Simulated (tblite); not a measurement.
Geometry relaxation, with input and output: CH3SZn

- system: CH3SZn, multiplicity 2, SMILES [CH2][Zn][SH]
- method: GFN2-xTB geometry optimisation, gas phase (tblite 0.8.0)

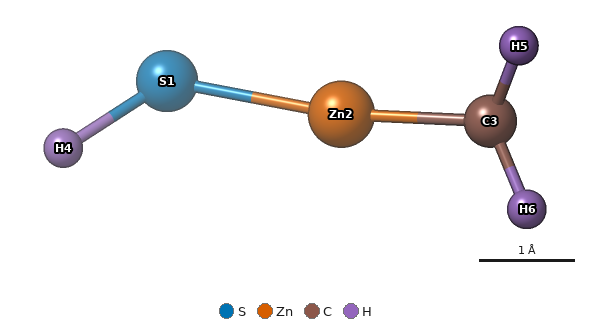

Fig. 1: The structure as given in the input (ball-and-stick view, seen at a tilt; atoms are numbered from 1 in the order of the input). Sticks mark near contacts. Bond lengths as drawn: C–H 1.03 to 1.04 Å, C–Zn 1.67 Å, H–S 1.36 Å and S–Zn 1.95 Å.

### The input
```
{"job": {"kind": "relax", "xc": "GFN2-xTB", "basis": "xTB"}, "charge": 0, "multiplicity": 2}
S      1.280342     1.336988    -0.277512
Zn     0.623760    -0.362894    -0.961405
C      0.004491    -1.868288    -1.316226
H      0.822401     2.566538    -0.646304
H     -0.487967    -2.344564    -0.537586
H     -0.346746    -2.022731    -2.267831
```

The first line tells a small driver script what to run in tblite; the rest is the geometry in Å.

Command:
```bash
OMP_NUM_THREADS=1 python <driver script> task.json out
```

### The program's output
```
step      E/eV     max force
  0    -198.56717    5.564
  1    -199.23211    3.600
  2    -199.75010    2.077
  3    -199.99665    0.988
  4    -200.08467    0.803
  5    -200.11953    0.622
  6    -200.15171    0.577
  7    -200.16955    0.355
  8    -200.17854    0.287
  9    -200.18510    0.318
 10    -200.19198    0.369
 11    -200.19645    0.278
 12    -200.20141    0.218
 13    -200.20569    0.254
 14    -200.20996    0.226
 15    -200.21263    0.140
 16    -200.21380    0.107
 17    -200.21443    0.089
 18    -200.21482    0.076
 19    -200.21513    0.073
 20    -200.21556    0.100
 21    -200.21628    0.143
 22    -200.21735    0.165
 23    -200.21848    0.128
 24    -200.21936    0.115
 25    -200.21990    0.097
 26    -200.22067    0.134
 27    -200.22179    0.151
 28    -200.22302    0.207
 29    -200.22509    0.225
 30    -200.22765    0.221
 31    -200.23074    0.221
 32    -200.23279    0.162
 33    -200.23441    0.077
 34    -200.23512    0.035
 35    -200.23525    0.058
 36    -200.23531    0.059
 37    -200.23540    0.036
 38    -200.23545    0.025
 39    -200.23555    0.030
 40    -200.23639    0.149
 41    -200.23729    0.214
 42    -200.23836    0.219
 43    -200.23914    0.110
 44    -200.23984    0.093
 45    -200.24014    0.040
 46    -200.24028    0.042
 47    -200.24032    0.022
 48    -200.24035    0.025
 49    -200.24046    0.024
 50    -200.24052    0.023
 51    -200.24059    0.021
 52    -200.24062    0.029
 53    -200.24066    0.029
 54    -200.24072    0.035
 55    -200.24081    0.019
 56    -200.24086    0.010
 57    -200.24087    0.002
```

### Trajectory as extended XYZ (Å, eV, eV/Å), 30 frames, from step=0 to step=57
```
6
Properties=species:S:1:pos:R:3:forces:R:3 step=0 energy=-198.56717
S     1.2803    1.3370   -0.2775    1.6510   5.0030   1.7910
Zn    0.6238   -0.3629   -0.9614    0.8820   2.2160  -0.4500
C     0.0045   -1.8683   -1.3162   -0.7560  -4.0010  -0.4610
H     0.8224    2.5665   -0.6463    0.1500  -1.0010   0.0580
H    -0.4880   -2.3446   -0.5376   -0.9740  -1.2730   0.7670
H    -0.3467   -2.0227   -2.2678   -0.9520  -0.9430  -1.7050
6
Properties=species:S:1:pos:R:3:forces:R:3 step=2 energy=-199.75010
S     1.3600    1.5132   -0.1929    1.4790   0.0430   1.4580
Zn    0.6455   -0.3056   -0.9902    0.1890   0.6040  -0.3100
C     0.0010   -1.9804   -1.3344   -0.2850  -0.6450  -0.0880
H     0.8166    2.5508   -0.6543   -0.8200   1.1410  -0.7620
H    -0.5375   -2.4064   -0.5005   -0.2210  -0.4640  -0.5150
H    -0.3894   -2.0666   -2.3345   -0.3420  -0.6790   0.2160
6
Properties=species:S:1:pos:R:3:forces:R:3 step=4 energy=-200.08467
S     1.4730    1.6312   -0.0767    0.0610   0.3610   0.1030
Zn    0.6638   -0.2538   -1.0244    0.0650   0.0140  -0.0110
C    -0.0108   -2.0583   -1.3504   -0.2010   0.5180   0.0210
H     0.7796    2.5844   -0.6911    0.0810  -0.2090   0.0260
H    -0.5779   -2.4679   -0.5087    0.0930  -0.1510  -0.7310
H    -0.4313   -2.1305   -2.3556   -0.0990  -0.5330   0.5920
6
Properties=species:S:1:pos:R:3:forces:R:3 step=6 energy=-200.15171
S     1.5123    1.6926   -0.0339   -0.2000   0.0380  -0.1910
Zn    0.6747   -0.2343   -1.0350    0.0930   0.0910   0.1570
C    -0.0246   -2.0512   -1.3541    0.0460   0.5740   0.0380
H     0.7738    2.5820   -0.7005    0.1680  -0.1890   0.1110
H    -0.5874   -2.4994   -0.5516   -0.0070  -0.1830  -0.0960
H    -0.4526   -2.1847   -2.3318   -0.0990  -0.3300  -0.0190
6
Properties=species:S:1:pos:R:3:forces:R:3 step=8 energy=-200.17854
S     1.5101    1.7012   -0.0349    0.0230  -0.2430   0.0080
Zn    0.6833   -0.2236   -1.0264    0.0840   0.2250   0.1570
C    -0.0321   -2.0093   -1.3526   -0.2050   0.0990  -0.0470
H     0.7804    2.5721   -0.6985   -0.0530   0.0820  -0.0920
H    -0.5845   -2.5151   -0.5784    0.0950  -0.0660   0.1470
H    -0.4609   -2.2202   -2.3160    0.0560  -0.0980  -0.1720
6
Properties=species:S:1:pos:R:3:forces:R:3 step=10 energy=-200.19198
S     1.5002    1.6780   -0.0453    0.0940   0.0040   0.1010
Zn    0.6909   -0.2081   -1.0084   -0.0330   0.0660   0.0160
C    -0.0507   -1.9753   -1.3541   -0.3360  -0.1440  -0.0530
H     0.7835    2.5695   -0.7006   -0.0270   0.0140  -0.0720
H    -0.5716   -2.5211   -0.5796    0.1690   0.0400   0.0740
H    -0.4561   -2.2378   -2.3188    0.1320   0.0200  -0.0660
6
Properties=species:S:1:pos:R:3:forces:R:3 step=12 energy=-200.20141
S     1.5063    1.6757   -0.0387   -0.0060   0.2180   0.0170
Zn    0.6939   -0.1925   -0.9985   -0.1370  -0.1570  -0.0640
C    -0.0819   -1.9635   -1.3594   -0.1380   0.0520  -0.0090
H     0.7837    2.5682   -0.7073    0.0980  -0.1350   0.0440
H    -0.5571   -2.5293   -0.5731    0.1010   0.0060   0.0390
H    -0.4486   -2.2536   -2.3298    0.0810   0.0150  -0.0270
6
Properties=species:S:1:pos:R:3:forces:R:3 step=14 energy=-200.20996
S     1.5168    1.6902   -0.0258   -0.0240   0.0850  -0.0050
Zn    0.6887   -0.1830   -0.9917   -0.1400  -0.1700  -0.0500
C    -0.1284   -1.9442   -1.3663    0.0130   0.1410   0.0230
H     0.7892    2.5593   -0.7139    0.0690  -0.0650   0.0180
H    -0.5338   -2.5414   -0.5662    0.0470  -0.0110  -0.0200
H    -0.4362   -2.2758   -2.3429    0.0340   0.0210   0.0340
6
Properties=species:S:1:pos:R:3:forces:R:3 step=16 energy=-200.21380
S     1.5178    1.6937   -0.0225    0.0360  -0.0840   0.0560
Zn    0.6772   -0.1871   -0.9879   -0.0640  -0.0100  -0.0090
C    -0.1588   -1.9223   -1.3686    0.0150   0.0310   0.0190
H     0.7965    2.5510   -0.7174   -0.0220   0.0540  -0.0720
H    -0.5130   -2.5454   -0.5642    0.0250  -0.0200  -0.0400
H    -0.4234   -2.2847   -2.3464    0.0100   0.0290   0.0450
6
Properties=species:S:1:pos:R:3:forces:R:3 step=18 energy=-200.21482
S     1.5168    1.6879   -0.0215   -0.0030  -0.0320   0.0220
Zn    0.6694   -0.1895   -0.9860   -0.0250   0.0710   0.0050
C    -0.1685   -1.9116   -1.3679    0.0000  -0.0360   0.0130
H     0.7994    2.5495   -0.7213    0.0180   0.0060  -0.0360
H    -0.5033   -2.5466   -0.5657    0.0120  -0.0350  -0.0110
H    -0.4175   -2.2846   -2.3446   -0.0030   0.0250   0.0050
6
Properties=species:S:1:pos:R:3:forces:R:3 step=20 energy=-200.21556
S     1.5160    1.6826   -0.0185   -0.0550   0.0600  -0.0270
Zn    0.6614   -0.1852   -0.9844   -0.0280   0.0530   0.0020
C    -0.1751   -1.9070   -1.3664    0.0200  -0.0160   0.0150
H     0.8033    2.5485   -0.7270    0.0760  -0.0600   0.0230
H    -0.4957   -2.5512   -0.5669    0.0020  -0.0490   0.0120
H    -0.4137   -2.2827   -2.3436   -0.0150   0.0120  -0.0250
6
Properties=species:S:1:pos:R:3:forces:R:3 step=22 energy=-200.21735
S     1.5122    1.6762   -0.0091   -0.0860   0.1270  -0.0630
Zn    0.6362   -0.1692   -0.9824   -0.0460  -0.0290   0.0070
C    -0.1883   -1.9015   -1.3612    0.0650   0.0560   0.0120
H     0.8196    2.5429   -0.7418    0.1120  -0.0790   0.0680
H    -0.4770   -2.5685   -0.5698   -0.0070  -0.0560   0.0370
H    -0.4065   -2.2749   -2.3426   -0.0390  -0.0180  -0.0600
6
Properties=species:S:1:pos:R:3:forces:R:3 step=24 energy=-200.21936
S     1.5037    1.6746   -0.0002   -0.0250   0.0240  -0.0010
Zn    0.6029   -0.1527   -0.9823   -0.0370  -0.0670   0.0450
C    -0.1916   -1.9016   -1.3530    0.0730   0.0810  -0.0370
H     0.8438    2.5357   -0.7564    0.0420   0.0460  -0.0040
H    -0.4594   -2.5903   -0.5734   -0.0020  -0.0420   0.0460
H    -0.4031   -2.2607   -2.3416   -0.0520  -0.0410  -0.0490
6
Properties=species:S:1:pos:R:3:forces:R:3 step=26 energy=-200.22067
S     1.4967    1.6755    0.0017    0.0190  -0.0570   0.0510
Zn    0.5882   -0.1504   -0.9807   -0.0100  -0.0190   0.0690
C    -0.1788   -1.9056   -1.3504    0.0030  -0.0450  -0.0490
H     0.8562    2.5378   -0.7613   -0.0080   0.1180  -0.0630
H    -0.4572   -2.5991   -0.5750    0.0290   0.0260  -0.0100
H    -0.4088   -2.2531   -2.3412   -0.0350  -0.0240   0.0020
6
Properties=species:S:1:pos:R:3:forces:R:3 step=28 energy=-200.22302
S     1.4819    1.6736    0.0086   -0.0090  -0.0170   0.0150
Zn    0.5563   -0.1467   -0.9718    0.0170   0.0280   0.0870
C    -0.1490   -1.9198   -1.3487   -0.1000  -0.1740  -0.0500
H     0.8831    2.5506   -0.7756    0.0210   0.0720  -0.0270
H    -0.4515   -2.6154   -0.5786    0.0760   0.1090  -0.0930
H    -0.4246   -2.2372   -2.3407   -0.0040  -0.0180   0.0670
6
Properties=species:S:1:pos:R:3:forces:R:3 step=30 energy=-200.22765
S     1.4581    1.6732    0.0251   -0.0970   0.1560  -0.1230
Zn    0.4972   -0.1396   -0.9413    0.0210   0.0320   0.0550
C    -0.1343   -1.9336   -1.3549   -0.1010  -0.1340   0.0250
H     0.9365    2.5736   -0.8056    0.1080  -0.1180   0.1220
H    -0.4178   -2.6407   -0.5871    0.0710   0.1020  -0.1210
H    -0.4434   -2.2279   -2.3431   -0.0020  -0.0370   0.0430
6
Properties=species:S:1:pos:R:3:forces:R:3 step=32 energy=-200.23279
S     1.4417    1.6854    0.0375   -0.0740   0.1100  -0.0910
Zn    0.4563   -0.1325   -0.9069   -0.0020  -0.0170  -0.0180
C    -0.1535   -1.9337   -1.3650   -0.0010   0.0250   0.0690
H     0.9822    2.5865   -0.8251    0.0700  -0.1130   0.0930
H    -0.3762   -2.6576   -0.5987    0.0200  -0.0010  -0.0310
H    -0.4541   -2.2429   -2.3486   -0.0140  -0.0040  -0.0220
6
Properties=species:S:1:pos:R:3:forces:R:3 step=34 energy=-200.23512
S     1.4188    1.6885    0.0472   -0.0270   0.0130   0.0010
Zn    0.3998   -0.1175   -0.8866    0.0080  -0.0290  -0.0190
C    -0.1688   -1.9289   -1.3596    0.0050   0.0280  -0.0180
H     1.0339    2.5839   -0.8471    0.0140  -0.0220   0.0030
H    -0.3316   -2.6848   -0.6111    0.0080  -0.0080   0.0060
H    -0.4557   -2.2362   -2.3496   -0.0070   0.0180   0.0270
6
Properties=species:S:1:pos:R:3:forces:R:3 step=36 energy=-200.23531
S     1.4073    1.6871    0.0487   -0.0050  -0.0290   0.0520
Zn    0.3791   -0.1154   -0.8817    0.0250   0.0120  -0.0050
C    -0.1699   -1.9270   -1.3566    0.0040   0.0150  -0.0200
H     1.0527    2.5819   -0.8541   -0.0090   0.0190  -0.0440
H    -0.3166   -2.6928   -0.6159    0.0050  -0.0180   0.0260
H    -0.4565   -2.2289   -2.3473   -0.0200   0.0010  -0.0080
6
Properties=species:S:1:pos:R:3:forces:R:3 step=38 energy=-200.23545
S     1.4078    1.6879    0.0505   -0.0200   0.0050   0.0140
Zn    0.3802   -0.1145   -0.8812    0.0200  -0.0050  -0.0100
C    -0.1691   -1.9276   -1.3576   -0.0010  -0.0040   0.0030
H     1.0526    2.5829   -0.8552    0.0050  -0.0160  -0.0080
H    -0.3171   -2.6937   -0.6155    0.0110   0.0120  -0.0010
H    -0.4581   -2.2301   -2.3478   -0.0150   0.0080   0.0010
6
Properties=species:S:1:pos:R:3:forces:R:3 step=40 energy=-200.23639
S     1.3902    1.6937    0.0632   -0.0140  -0.0170   0.0270
Zn    0.3897   -0.1163   -0.8839    0.0220   0.0060  -0.0060
C    -0.1645   -1.9255   -1.3614   -0.0260  -0.1050   0.1030
H     1.0634    2.5759   -0.8639   -0.0010   0.0060  -0.0240
H    -0.3079   -2.6950   -0.6167    0.0330   0.0960  -0.0640
H    -0.4746   -2.2278   -2.3442   -0.0140   0.0140  -0.0360
6
Properties=species:S:1:pos:R:3:forces:R:3 step=42 energy=-200.23836
S     1.3211    1.7112    0.1066   -0.0280   0.0340  -0.0660
Zn    0.4085   -0.1212   -0.8894    0.0270   0.0280   0.0100
C    -0.1538   -1.9234   -1.3691   -0.0710  -0.1730   0.1140
H     1.1132    2.5503   -0.8982    0.0170  -0.0430   0.0580
H    -0.2632   -2.6995   -0.6227    0.0400   0.1330  -0.1090
H    -0.5294   -2.2124   -2.3340    0.0150   0.0210  -0.0060
6
Properties=species:S:1:pos:R:3:forces:R:3 step=44 energy=-200.23984
S     1.2897    1.7143    0.1196   -0.0070   0.0310  -0.0290
Zn    0.4169   -0.1219   -0.8919    0.0120   0.0050  -0.0020
C    -0.1678   -1.9180   -1.3679   -0.0050  -0.0150   0.0910
H     1.1345    2.5317   -0.9099    0.0110  -0.0070   0.0310
H    -0.2348   -2.6963   -0.6254    0.0050   0.0120  -0.0430
H    -0.5422   -2.2049   -2.3313   -0.0160  -0.0250  -0.0500
6
Properties=species:S:1:pos:R:3:forces:R:3 step=46 energy=-200.24028
S     1.2773    1.7198    0.1256   -0.0080   0.0270  -0.0310
Zn    0.4063   -0.1173   -0.8860    0.0060  -0.0130  -0.0080
C    -0.1835   -1.9131   -1.3638   -0.0120  -0.0080  -0.0060
H     1.1538    2.5255   -0.9174    0.0100  -0.0050   0.0320
H    -0.2128   -2.7025   -0.6326   -0.0020  -0.0120  -0.0070
H    -0.5449   -2.2074   -2.3326    0.0080   0.0100   0.0200
6
Properties=species:S:1:pos:R:3:forces:R:3 step=48 energy=-200.24035
S     1.2765    1.7208    0.1249   -0.0070   0.0010  -0.0050
Zn    0.4042   -0.1176   -0.8857    0.0100  -0.0030  -0.0040
C    -0.1857   -1.9130   -1.3629   -0.0060   0.0050  -0.0080
H     1.1560    2.5256   -0.9171    0.0060   0.0150   0.0040
H    -0.2108   -2.7037   -0.6338   -0.0030  -0.0240   0.0060
H    -0.5440   -2.2071   -2.3323    0.0020   0.0060   0.0070
6
Properties=species:S:1:pos:R:3:forces:R:3 step=50 energy=-200.24052
S     1.2553    1.7279    0.1307   -0.0050  -0.0030  -0.0070
Zn    0.4037   -0.1191   -0.8848    0.0120   0.0060   0.0000
C    -0.1866   -1.9141   -1.3623   -0.0030   0.0130   0.0070
H     1.1763    2.5228   -0.9229    0.0020   0.0110   0.0040
H    -0.1958   -2.7105   -0.6390   -0.0040  -0.0220   0.0050
H    -0.5566   -2.2020   -2.3286   -0.0030  -0.0050  -0.0090
6
Properties=species:S:1:pos:R:3:forces:R:3 step=52 energy=-200.24062
S     1.2437    1.7324    0.1327    0.0000  -0.0150   0.0160
Zn    0.4103   -0.1203   -0.8860    0.0050  -0.0060  -0.0040
C    -0.1874   -1.9146   -1.3615   -0.0080  -0.0020   0.0090
H     1.1850    2.5230   -0.9239   -0.0010   0.0230  -0.0170
H    -0.1909   -2.7151   -0.6419    0.0000  -0.0030  -0.0010
H    -0.5644   -2.2004   -2.3262    0.0040   0.0030  -0.0030
6
Properties=species:S:1:pos:R:3:forces:R:3 step=54 energy=-200.24072
S     1.2384    1.7338    0.1329    0.0050  -0.0150   0.0280
Zn    0.4231   -0.1232   -0.8901   -0.0020  -0.0150  -0.0070
C    -0.1912   -1.9141   -1.3597   -0.0090  -0.0110   0.0010
H     1.1848    2.5259   -0.9224   -0.0020   0.0250  -0.0250
H    -0.1919   -2.7170   -0.6425    0.0020   0.0070   0.0000
H    -0.5669   -2.2002   -2.3251    0.0070   0.0100   0.0030
6
Properties=species:S:1:pos:R:3:forces:R:3 step=56 energy=-200.24086
S     1.2468    1.7307    0.1295    0.0030   0.0000   0.0090
Zn    0.4384   -0.1286   -0.8966   -0.0040  -0.0060  -0.0030
C    -0.1960   -1.9143   -1.3575   -0.0020  -0.0030  -0.0070
H     1.1711    2.5345   -0.9169   -0.0010   0.0050  -0.0060
H    -0.2038   -2.7154   -0.6387    0.0010   0.0010   0.0040
H    -0.5603   -2.2018   -2.3268    0.0020   0.0040   0.0030
6
Properties=species:S:1:pos:R:3:forces:R:3 step=57 energy=-200.24087
S     1.2504    1.7299    0.1290    0.0010   0.0020  -0.0010
Zn    0.4374   -0.1287   -0.8965   -0.0010   0.0000   0.0000
C    -0.1955   -1.9147   -1.3579    0.0000  -0.0010  -0.0020
H     1.1683    2.5354   -0.9163    0.0000  -0.0010   0.0010
H    -0.2060   -2.7145   -0.6377    0.0000  -0.0010   0.0010
H    -0.5583   -2.2023   -2.3275    0.0000   0.0010   0.0010
```

### Results in brief

- outcome: converged
- total energy: −200.2409 eV
- hardware: 1 CPU thread, shared host
- peak memory: 0.17 GiB

The GFN2-xTB geometry optimisation behind this (6 atoms in its input) needed 0.35 s on one thread of Arm Neoverse V1. The machine was shared, so the time is rough.
